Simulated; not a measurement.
# interstitial N in Si: molecular dynamics, part 2 of 3

The plan is to see whether the interstitial stays in its void or moves on. The start is relaxed first. Runs: 130 steps of 1 fs under a Nosé-Hoover thermostat at 900 K; 80 steps of 1 fs under a Nosé-Hoover thermostat at 1260 K. The host cell (diamond) has 16 atoms; the extra atom is the last.

DFT PBE, plane waves, PAW, scalar-relativistic, collinear spin.

## 4. Run 1

130 steps of 1 fs under a Nosé-Hoover thermostat at 900 K, from the relaxed start.

input.yaml

```yaml
accuracy: low
crystal:
  lattice:
    - [0.0, 5.43, 5.43]
    - [5.43, 0.0, 5.43]
    - [5.43, 5.43, 0.0]
  atoms:
    - { symbol: Si, position: [-0.01426025, 0.01295676, 0.00975227] }
    - { symbol: Si, position: [0.1331341, 0.14235292, 0.09980921] }
    - { symbol: Si, position: [-0.01910433, -0.0517863, 0.44611538] }
    - { symbol: Si, position: [0.08355608, 0.14139017, 0.6433392] }
    - { symbol: Si, position: [-0.00914475, 0.51495424, 0.00852409] }
    - { symbol: Si, position: [0.11579498, 0.63779266, 0.13497506] }
    - { symbol: Si, position: [-0.01347208, 0.50771346, 0.50976743] }
    - { symbol: Si, position: [0.13486625, 0.59983054, 0.63613743] }
    - { symbol: Si, position: [0.49710481, 0.0108274, 0.02276545] }
    - { symbol: Si, position: [0.61305487, 0.13907226, 0.15341909] }
    - { symbol: Si, position: [0.48225227, 0.02459623, 0.52718607] }
    - { symbol: Si, position: [0.63060815, 0.14955432, 0.65181894] }
    - { symbol: Si, position: [0.48956474, 0.51338936, 0.013352] }
    - { symbol: Si, position: [0.61716193, 0.6374651, 0.1358466] }
    - { symbol: Si, position: [0.49936165, 0.52051606, 0.50936421] }
    - { symbol: Si, position: [0.61406808, 0.65101943, 0.6388798] }
    - { symbol: "N", position: [0.9080168, 0.09027179, 0.60299348] }
magnetization:
  spin_polarized: true
basis:
  ecutwfc: 420.0
kpoints:
  mp_grid: { grid: [2, 2, 2] }
hamiltonian:
  xc: pbe
  pseudopotentials: { kind: paw, paw: { folder: soft_1 } }
scf:
  occupations: { method: fermi_dirac, width: 0.02 }
  lower_state_search: "off"
md:
  timestep: 1
  n_steps: 130
  ensemble: nvt_nose_hoover
  temperature: 900.0
  initial_velocities: maxwell_boltzmann
  seed: 951467
  nose_hoover: { tau: 100.0, chain_length: 1 }
```

Launch:

```sh
$ dft run input.yaml --threads 1 --pin off --max-ram 3072MiB --backend cpu --events-out ev --progress --plain --runs-dir out
```

What it wrote, shortened:

```text
Warning: md: disabling space-group detection — thermal motion breaks the input geometry's symmetry, so no spatial operation reduces the k-mesh or symmetrises the density; time reversal is kept, so that k and −k are solved as one point where they differ and the mesh holds both, and exact [...]
Warning: RAYON_NUM_THREADS=1 ignored (pool sized by the plan → 1); use --threads N
[...]
Pseudopotentials: kind: paw
Pseudopotential: Si, paw, valence charge 4, recommended cutoff 420 eV (normal), <dir>
Pseudopotential: N, paw, valence charge 5, recommended cutoff 420 eV (normal), <dir>
Functional definition: PBE
[...]
md step     6: t =     6.00 fs  T =   754.9 K  F+E_penalty+E_count = -10553.86878242 eV  E_kin = 1.561256 eV  conserved = -10552.30769980 eV  (6 SCF iters)
[...]
md step     9: t =     9.00 fs  T =   615.8 K  F+E_penalty+E_count = -10553.57999584 eV  E_kin = 1.273594 eV  conserved = -10552.30712290 eV  (6 SCF iters)
[...]
md step    11: t =    11.00 fs  T =   523.8 K  F+E_penalty+E_count = -10553.38863092 eV  E_kin = 1.083227 eV  conserved = -10552.30678028 eV  (6 SCF iters)
md step    12: t =    12.00 fs  T =   482.0 K  F+E_penalty+E_count = -10553.30168958 eV  E_kin = 0.996841 eV  conserved = -10552.30664060 eV  (6 SCF iters)
```

## 5. The log goes on: dynamics from the start

The log, continued, shortened:

```text
md step    13: t =    13.00 fs  T =   444.5 K  F+E_penalty+E_count = -10553.22365151 eV  E_kin = 0.919387 eV  conserved = -10552.30652855 eV  (6 SCF iters)
[...]
md step    29: t =    29.00 fs  T =   499.0 K  F+E_penalty+E_count = -10553.31737449 eV  E_kin = 1.031970 eV  conserved = -10552.30728750 eV  (6 SCF iters)
[...]
  atom   4  Si     0.13198648     2.13752639    -0.39548396
  atom   5  Si     0.18226132     1.00551867     0.01841488
  atom   6  Si    -0.57752204     0.50182782    -0.65034742
  atom   7  Si     1.45001038    -1.46893870     1.28358881
  atom   8  Si    -0.86225503     0.28046912     0.02244683
[...]
--- MD trajectory: 130 steps, t = 0.0 → 130.0 fs ---
  final state: T = 627.7 K   F+E_penalty+E_count = -10552.78759412 eV   E_kin = 1.298119 eV
  conserved energy: peak-to-peak 2.435e-3 eV (1.433e-4 eV/atom) over 130.0 fs
```

Wall time 16 min (1 thread of Arm Neoverse V1, shared host); peak memory 0.63 GiB.

## 6. What the atoms did

One step in 6; energies are changes from step 0; msd is the mean square displacement from the start, the centre of mass held:

| time (fs) | T (K) | potential energy change (meV/atom) | conserved energy change (meV/atom) | msd N (Å²) | msd Si (Å²) |
| --- | --- | --- | --- | --- | --- |
| 0.0 | 900 | 0.0 | 0.00 | 0.000 | 0.000 |
| 6.0 | 755 | 17.7 | 0.04 | 0.003 | 0.003 |
| 12.0 | 482 | 51.1 | 0.10 | 0.008 | 0.009 |
| 18.0 | 344 | 68.1 | 0.12 | 0.012 | 0.016 |
| 24.0 | 397 | 61.9 | 0.08 | 0.020 | 0.022 |
| 30.0 | 519 | 47.9 | 0.06 | 0.030 | 0.027 |
| 36.0 | 587 | 40.7 | 0.04 | 0.041 | 0.033 |
| 42.0 | 501 | 52.4 | 0.06 | 0.048 | 0.040 |
| 48.0 | 337 | 73.5 | 0.10 | 0.044 | 0.049 |
| 54.0 | 245 | 85.6 | 0.11 | 0.030 | 0.056 |
| 60.0 | 274 | 83.0 | 0.10 | 0.016 | 0.061 |
| 66.0 | 373 | 72.4 | 0.08 | 0.009 | 0.063 |
| 72.0 | 446 | 65.5 | 0.06 | 0.007 | 0.064 |
| 78.0 | 430 | 69.9 | 0.07 | 0.014 | 0.064 |
| 84.0 | 357 | 81.1 | 0.10 | 0.031 | 0.063 |
| 90.0 | 351 | 84.1 | 0.12 | 0.056 | 0.060 |
| 96.0 | 481 | 71.0 | 0.09 | 0.088 | 0.055 |
| 102.0 | 649 | 54.7 | 0.07 | 0.121 | 0.049 |
| 108.0 | 748 | 48.0 | 0.06 | 0.145 | 0.044 |
| 114.0 | 708 | 58.5 | 0.08 | 0.156 | 0.043 |
| 120.0 | 575 | 79.8 | 0.13 | 0.157 | 0.043 |
| 126.0 | 552 | 87.2 | 0.14 | 0.147 | 0.043 |
| 130.0 | 628 | 81.3 | 0.12 | 0.136 | 0.043 |

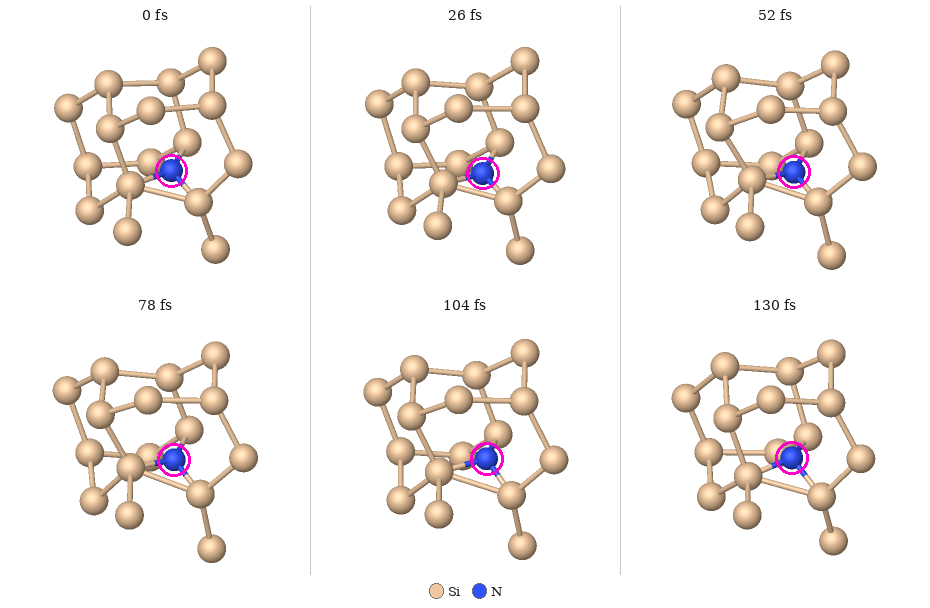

The system at six times, viewed slightly off an axis. Each atom of the cell is drawn once, at one copy chosen for all pictures, so bonds across the cell's faces may be missing. Atoms are followed across the cell's faces. Sticks are the contacts of the first frame, kept unless stretched by 40 %.

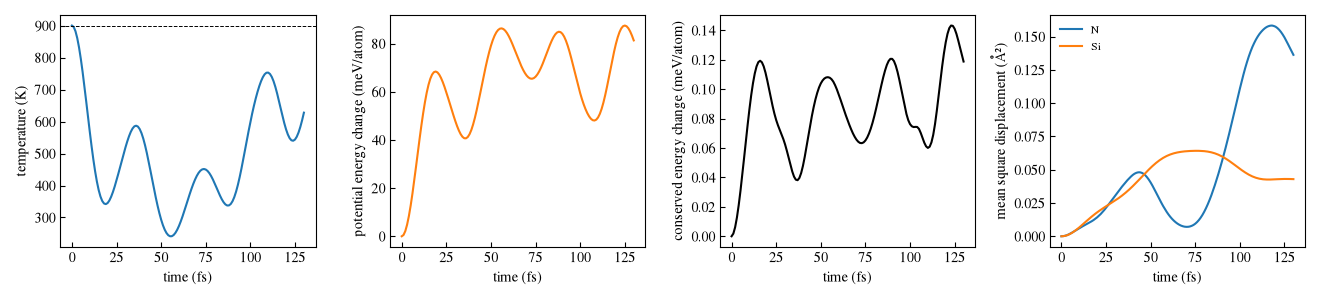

Time series of the run, each on its own scale. The dashed line is the set temperature.

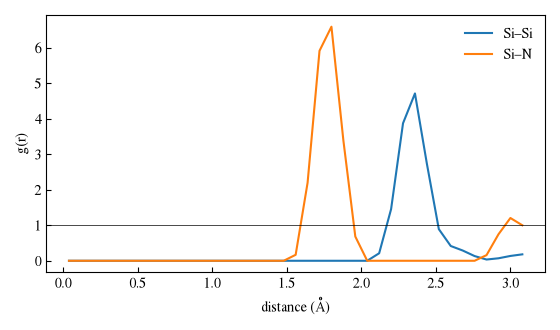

Pair distribution functions over the second half of the run, in bins of 0.08 Å, lightly smoothed, out to 3.1 Å.

First peaks of g(r) that rise above 1 (not always the tallest), and, where a minimum follows, the mean number of second-named atoms round a first-named one up to the next minimum:

| pair | peak (Å) | height | minimum (Å) | neighbours |
| --- | --- | --- | --- | --- |
| Si–Si | 2.36 | 4.7 | 2.84 | 3.9 |
| Si–N | 1.80 | 6.6 | 2.04 | 0.2 |

## 7. Snapshots as a file

Positions (Å) and forces (eV/Å):

```xyz
17
Lattice="0.000 5.430 5.430 5.430 0.000 5.430 5.430 5.430 0.000" Properties=species:S:1:pos:R:3:forces:R:3 pbc="T T T" time_fs=22.0 T=365 dE=1.1174
Si    0.075   -0.179   -0.048    0.161    1.264   -0.772
Si    1.400    1.143    1.318   -1.397    0.128    1.158
Si    2.149    2.350   -0.409   -0.023   -0.356    0.071
Si    4.196    4.000    1.249    0.522   -0.992    0.710
Si    2.717   -0.029    2.807    0.923   -0.691   -0.276
Si    4.106    1.415    4.037    0.219   -0.823    0.768
Si    5.579    2.618    2.710   -1.459    0.589   -0.548
Si    6.570    4.089    4.086    0.777    1.341   -0.815
Si    0.294    2.751    2.772    0.515   -0.163   -0.499
Si    1.707    4.135    4.115   -0.863    1.362   -1.620
Si    3.102    5.650    2.743   -1.378   -1.028    0.018
Si    4.291    7.058    4.246    1.133   -0.289   -0.229
Si    2.906    2.873    5.458    0.726   -1.584    1.246
Si    4.338    4.111    6.872   -1.172    0.036    0.768
Si    5.523    5.506    5.496   -0.053    0.437    0.354
Si    6.947    6.816    6.827    1.317    0.054   -0.614
N     3.742    8.144    5.533    0.051    0.716    0.279
17
Lattice="0.000 5.430 5.430 5.430 0.000 5.430 5.430 5.430 0.000" Properties=species:S:1:pos:R:3:forces:R:3 pbc="T T T" time_fs=43.0 T=475 dE=0.9487
Si    0.034   -0.166   -0.179   -0.327    0.032    0.470
Si    1.306    1.048    1.301    0.142   -0.035    0.469
Si    2.158    2.336   -0.422    0.043    0.087    0.386
Si    4.216    3.950    1.367    0.272    1.238   -0.806
Si    2.716   -0.138    2.825    0.043    0.627   -0.192
Si    4.055    1.355    4.086    0.296   -0.230    0.051
Si    5.455    2.618    2.666    0.954   -0.362    0.526
Si    6.537    4.158    4.068    0.039   -0.352   -0.351
Si    0.460    2.672    2.721   -0.646    0.898    0.052
Si    1.722    4.263    3.960    0.008   -1.224    1.182
Si    3.033    5.676    2.735    0.348   -0.161   -0.303
Si    4.365    7.126    4.238   -0.097    0.233    0.104
Si    3.028    2.823    5.602   -0.510    0.754   -1.410
Si    4.327    4.135    7.027    0.355   -0.397   -0.197
Si    5.456    5.580    5.514    0.477   -0.530    0.649
Si    7.046    6.842    6.720   -0.875    0.177    0.787
N     3.715    8.202    5.634   -0.522   -0.755   -1.417
17
Lattice="0.000 5.430 5.430 5.430 0.000 5.430 5.430 5.430 0.000" Properties=species:S:1:pos:R:3:forces:R:3 pbc="T T T" time_fs=65.0 T=356 dE=1.2613
Si   -0.028   -0.153   -0.248    0.934   -0.926    0.982
Si    1.210    0.945    1.359    0.777    0.478   -0.193
Si    2.110    2.314   -0.399   -0.711   -0.090    0.175
Si    4.261    4.018    1.347   -0.455   -0.497   -1.306
Si    2.726   -0.165    2.818   -0.372    0.683    0.046
Si    4.033    1.271    4.139   -0.155    1.061   -0.885
Si    5.434    2.573    2.683    0.479    0.114    0.141
Si    6.510    4.195    4.004   -0.370   -0.659    0.715
Si    0.548    2.709    2.673   -0.753    0.102    0.459
Si    1.731    4.242    3.951    0.360   -0.561    1.256
Si    2.995    5.679    2.688    0.624    0.338    0.262
Si    4.455    7.204    4.236   -0.133   -0.963   -0.146
Si    3.089    2.858    5.573   -0.810    0.563   -0.767
Si    4.356    4.100    7.154    0.312   -0.142   -1.386
Si    5.453    5.589    5.615    0.469   -0.562   -0.479
Si    7.046    6.897    6.711   -0.639    0.174    0.681
N     3.687    8.201    5.480    0.442    0.888    0.442
17
Lattice="0.000 5.430 5.430 5.430 0.000 5.430 5.430 5.430 0.000" Properties=species:S:1:pos:R:3:forces:R:3 pbc="T T T" time_fs=87.0 T=338 dE=1.4375
Si    0.040   -0.229   -0.202    0.515    1.271   -0.477
Si    1.222    0.921    1.398    0.140    1.081   -0.053
Si    2.019    2.291   -0.341    0.949    0.225   -0.244
Si    4.224    4.027    1.155   -0.397   -1.196    1.523
Si    2.690   -0.106    2.817    0.364   -0.944    0.097
Si    4.012    1.316    4.082    0.633   -0.115    0.230
Si    5.486    2.542    2.737   -1.314    1.105   -0.558
Si    6.440    4.143    4.039    0.668    0.298    0.306
Si    0.532    2.764    2.701    0.043   -0.784    0.395
Si    1.781    4.146    4.109   -0.320    1.870   -1.980
Si    3.055    5.725    2.675   -0.198   -0.369    0.654
Si    4.504    7.155    4.228   -0.872   -0.515    0.396
Si    3.044    2.964    5.440    0.440   -1.759    1.880
Si    4.408    4.052    7.077   -1.339    0.679   -0.608
Si    5.527    5.519    5.660    0.078    0.608   -0.536
Si    6.960    6.971    6.801    1.341   -0.386   -0.537
N     3.652    8.355    5.334   -0.733   -1.069   -0.486
17
Lattice="0.000 5.430 5.430 5.430 0.000 5.430 5.430 5.430 0.000" Properties=species:S:1:pos:R:3:forces:R:3 pbc="T T T" time_fs=108.0 T=748 dE=0.8166
Si    0.158   -0.163   -0.179   -1.260    0.490    0.433
Si    1.274    1.044    1.435    0.274   -0.132    0.442
Si    1.996    2.278   -0.309   -0.654   -0.312   -0.182
Si    4.146    3.870    1.113    0.338    0.818   -0.460
Si    2.700   -0.159    2.828    0.308   -0.191    0.032
Si    4.073    1.352    4.045    0.191   -1.012    0.658
Si    5.370    2.669    2.692   -0.029    0.206   -0.827
Si    6.458    4.112    4.109    0.599   -0.030   -0.993
Si    0.487    2.729    2.784   -0.965    0.728   -0.103
Si    1.826    4.267    4.044   -0.049   -0.587   -0.297
Si    3.094    5.723    2.753   -0.129   -0.384   -0.501
Si    4.447    7.017    4.255    0.144    0.371   -0.266
Si    3.010    2.857    5.510   -0.362   -0.300   -0.744
Si    4.303    4.088    6.916    0.542   -0.026    1.252
Si    5.615    5.526    5.637   -0.384    0.780    0.541
Si    7.034    7.002    6.848   -0.179   -0.558    0.396
N     3.561    8.332    5.125    1.616    0.138    0.618
17
Lattice="0.000 5.430 5.430 5.430 0.000 5.430 5.430 5.430 0.000" Properties=species:S:1:pos:R:3:forces:R:3 pbc="T T T" time_fs=130.0 T=628 dE=1.3822
Si    0.153   -0.006   -0.097    0.739   -0.732    0.482
Si    1.366    1.180    1.555   -0.175   -0.382    0.445
Si    1.975    2.244   -0.327    1.220    0.018   -0.291
Si    4.079    3.826    1.002    0.132    2.138   -0.396
Si    2.767   -0.247    2.849    0.182    1.006    0.018
Si    4.174    1.263    4.083   -0.578    0.502   -0.650
Si    5.244    2.823    2.568    1.450   -1.469    1.284
Si    6.554    4.094    4.065   -0.862    0.281    0.022
Si    0.305    2.789    2.860    0.007    0.622   -0.735
Si    1.807    4.325    3.923   -1.230   -1.890    1.938
Si    3.135    5.672    2.755    0.200   -0.410   -1.084
Si    4.408    6.895    4.249    0.708    0.914   -0.076
Si    2.963    2.684    5.510    0.150    1.520   -1.260
Si    4.242    4.120    6.884    0.825   -0.818   -0.045
Si    5.667    5.628    5.670   -0.166   -1.212    0.066
Si    7.092    6.949    6.959   -1.263    0.368    0.350
N     3.685    8.281    5.068   -1.339   -0.454   -0.068
```

Reading of run 1. Against a set 900 K the second half averages 522 K with a spread of 134 K (in equilibrium 17 atoms would scatter by about 184 K, over a far longer run); 70 meV/atom has gone into potential energy, and a thermostat that acts over some 100 fs has not made it up in 130 fs. The conserved energy strays from its start by at most 0.14 meV/atom, 0.2 % of the mean kinetic energy, which is good for a step of 1 fs. No atom gets farther than 0.40 Å from its start, with the drift of the whole removed, against a typical distance of 2.3 Å between sites at the start. The interstitial N17 strays up to 0.41 Å from where this run began and ends 0.38 Å from it (the host's drift taken out), so it has kept its site.

## 8. Run 2

80 steps of 1 fs under a Nosé-Hoover thermostat at 1260 K, starting from the last frame of an earlier run, at rest.

input.yaml

```yaml
accuracy: low
crystal:
  lattice:
    - [0.0, 5.43, 5.43]
    - [5.43, 0.0, 5.43]
    - [5.43, 5.43, 0.0]
  atoms:
    - { symbol: Si, position: [-0.02356122, 0.00575324, 0.02238316] }
    - { symbol: Si, position: [0.12607103, 0.16031434, 0.09121055] }
    - { symbol: Si, position: [-0.00531376, -0.05481923, 0.41861444] }
    - { symbol: Si, position: [0.06907444, 0.11555514, 0.63554676] }
    - { symbol: Si, position: [-0.01521671, 0.53985112, -0.03035739] }
    - { symbol: Si, position: [0.10801033, 0.64397465, 0.12466402] }
    - { symbol: Si, position: [0.01351982, 0.45932782, 0.50639778] }
    - { symbol: Si, position: [0.14775446, 0.60085425, 0.60614387] }
    - { symbol: Si, position: [0.49198522, 0.03464684, 0.02157562] }
    - { symbol: Si, position: [0.59311423, 0.12943195, 0.20335097] }
    - { symbol: Si, position: [0.48733857, 0.02003573, 0.55724024] }
    - { symbol: Si, position: [0.62023342, 0.16229758, 0.64951096] }
    - { symbol: Si, position: [0.48174097, 0.53303888, 0.01257918] }
    - { symbol: Si, position: [0.62263607, 0.64514978, 0.13609024] }
    - { symbol: Si, position: [0.51855038, 0.52568492, 0.51795066] }
    - { symbol: Si, position: [0.62761349, 0.65390061, 0.65210635] }
    - { symbol: "N", position: [0.88996269, 0.0434474, 0.63516444], spin: 1.0 }
magnetization:
  spin_polarized: true
basis:
  ecutwfc: 420.0
kpoints:
  mp_grid: { grid: [2, 2, 2] }
hamiltonian:
  xc: pbe
  pseudopotentials: { kind: paw, paw: { folder: soft_1 } }
scf:
  occupations: { method: fermi_dirac, width: 0.02 }
  lower_state_search: "off"
  max_iter: 69
md:
  timestep: 1
  n_steps: 80
  ensemble: nvt_nose_hoover
  temperature: 1260.0
  initial_velocities: zero
  seed: 641175
  nose_hoover: { tau: 100.0, chain_length: 1 }
```

Launch:

```sh
$ dft run input.yaml --threads 1 --pin off --max-ram 3072MiB --backend cpu --events-out ev --progress --plain --runs-dir out
```

What it wrote, shortened:

```text
Warning: md: disabling space-group detection — thermal motion breaks the input geometry's symmetry, so no spatial operation reduces the k-mesh or symmetrises the density; time reversal is kept, so that k and −k are solved as one point where they differ and the mesh holds both, and exact [...]
Warning: RAYON_NUM_THREADS=1 ignored (pool sized by the plan → 1); use --threads N
[...]
[... 4 set-up lines as earlier in the session ...]
[...]
spin-set hold released at iteration 7 (site moments contracting): the magnetisation degrees of freedom join the quasi-Newton model from the next iteration; the mixer history was flushed
[...]
md step     0: t =     0.00 fs  T =     0.0 K  F+E_penalty+E_count = -10552.78801699 eV  E_kin = 0.000000 eV  conserved = -10552.78801699 eV  (16 SCF iters)
[...]
md step     2: t =     2.00 fs  T =    13.8 K  F+E_penalty+E_count = -10552.81654859 eV  E_kin = 0.028479 eV  conserved = -10552.78807601 eV  (7 SCF iters)
[...]
md step     3: t =     3.00 fs  T =    30.6 K  F+E_penalty+E_count = -10552.85133580 eV  E_kin = 0.063218 eV  conserved = -10552.78814766 eV  (8 SCF iters)
```

## 9. More of the same log: dynamics from the last frame of the run before

The log, continued, shortened:

```text
md step     4: t =     4.00 fs  T =    53.3 K  F+E_penalty+E_count = -10552.89843378 eV  E_kin = 0.110281 eV  conserved = -10552.78824412 eV  (8 SCF iters)
[...]
md step    17: t =    17.00 fs  T =   458.4 K  F+E_penalty+E_count = -10553.72162317 eV  E_kin = 0.948017 eV  conserved = -10552.78953586 eV  (7 SCF iters)
[...]
  atom   4  Si     0.23481672     1.79351620     0.13705143
  atom   5  Si     0.32787355     0.86575668    -0.23235776
  atom   6  Si    -0.40145514     0.46418756    -0.76472260
  atom   7  Si     0.72804388    -0.71165548     0.38713547
  atom   8  Si    -0.65571456     0.04937662     0.55401273
[...]
--- MD trajectory: 80 steps, t = 0.0 → 80.0 fs ---
  final state: T = 493.7 K   F+E_penalty+E_count = -10553.42766656 eV   E_kin = 1.021154 eV
  conserved energy: peak-to-peak 1.577e-3 eV (9.277e-5 eV/atom) over 80.0 fs
```

Run time: 27 min. Hardware: 1 thread of Arm Neoverse V1, shared host; peak memory 0.66 GiB.

## 10. What the atoms did

The trajectory, every 6 steps (energies from step 0); msd is the mean square displacement from the start, the centre of mass held:

| time (fs) | T (K) | potential energy change (meV/atom) | conserved energy change (meV/atom) | msd N (Å²) | msd Si (Å²) |
| --- | --- | --- | --- | --- | --- |
| 0.0 | 0 | 0.0 | 0.00 | 0.000 | 0.000 |
| 6.0 | 114 | -13.8 | -0.03 | 0.000 | 0.000 |
| 12.0 | 338 | -40.9 | -0.08 | 0.003 | 0.001 |
| 18.0 | 469 | -56.0 | -0.09 | 0.010 | 0.005 |
| 24.0 | 451 | -52.7 | -0.07 | 0.013 | 0.012 |
| 30.0 | 337 | -37.6 | -0.05 | 0.014 | 0.020 |
| 36.0 | 214 | -21.6 | -0.02 | 0.023 | 0.027 |
| 42.0 | 232 | -22.9 | -0.02 | 0.038 | 0.030 |
| 48.0 | 396 | -41.4 | -0.06 | 0.052 | 0.030 |
| 54.0 | 533 | -55.3 | -0.09 | 0.065 | 0.030 |
| 60.0 | 491 | -47.0 | -0.07 | 0.084 | 0.030 |
| 66.0 | 363 | -28.5 | -0.02 | 0.114 | 0.032 |
| 72.0 | 337 | -22.9 | -0.02 | 0.160 | 0.034 |
| 78.0 | 438 | -32.2 | -0.03 | 0.209 | 0.037 |
| 80.0 | 494 | -37.6 | -0.04 | 0.220 | 0.039 |

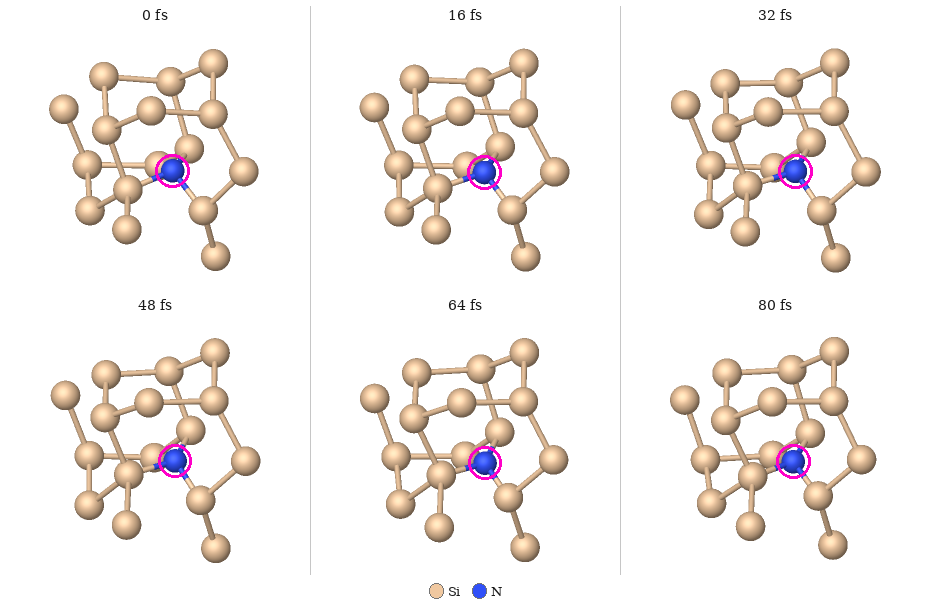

The system at six times, viewed slightly off an axis. Each atom of the cell is drawn once, at one copy chosen for all pictures, so bonds across the cell's faces may be missing. Atoms are followed across the cell's faces. Sticks are the contacts of the first frame, kept unless stretched by 40 %.

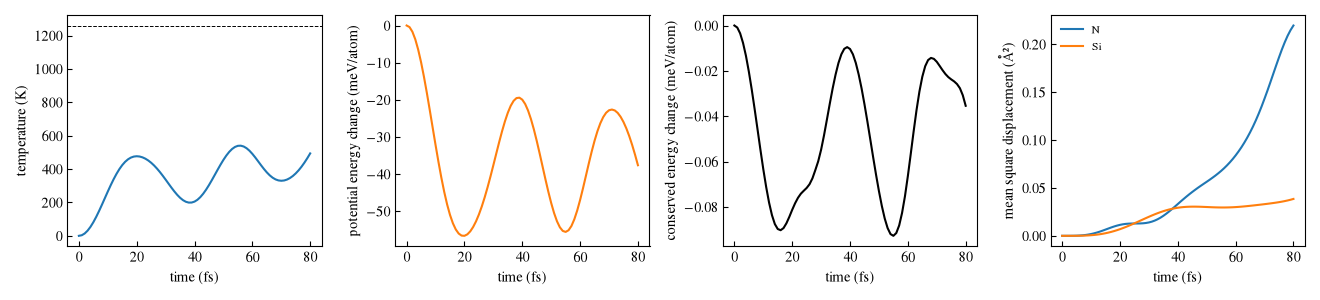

Traces against time; each panel has its own scale. The dashed line is the set temperature.

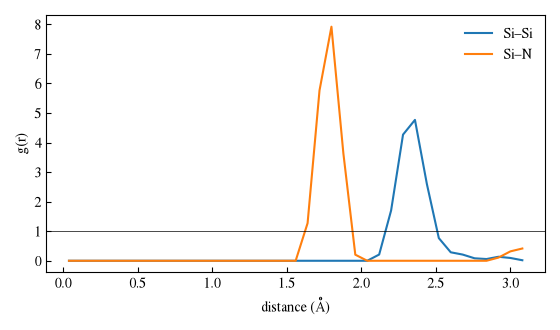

Pair distribution functions over the second half of the run, in bins of 0.08 Å, lightly smoothed, out to 3.1 Å.

First peaks of g(r) that rise above 1 (not always the tallest), and, where a minimum follows, the mean number of second-named atoms round a first-named one up to the next minimum:

| pair | peak (Å) | height | minimum (Å) | neighbours |
| --- | --- | --- | --- | --- |
| Si–Si | 2.36 | 4.8 | 2.84 | 3.9 |
| Si–N | 1.80 | 7.9 | 2.04 | 0.2 |

(Continued in part 3 of 3.)
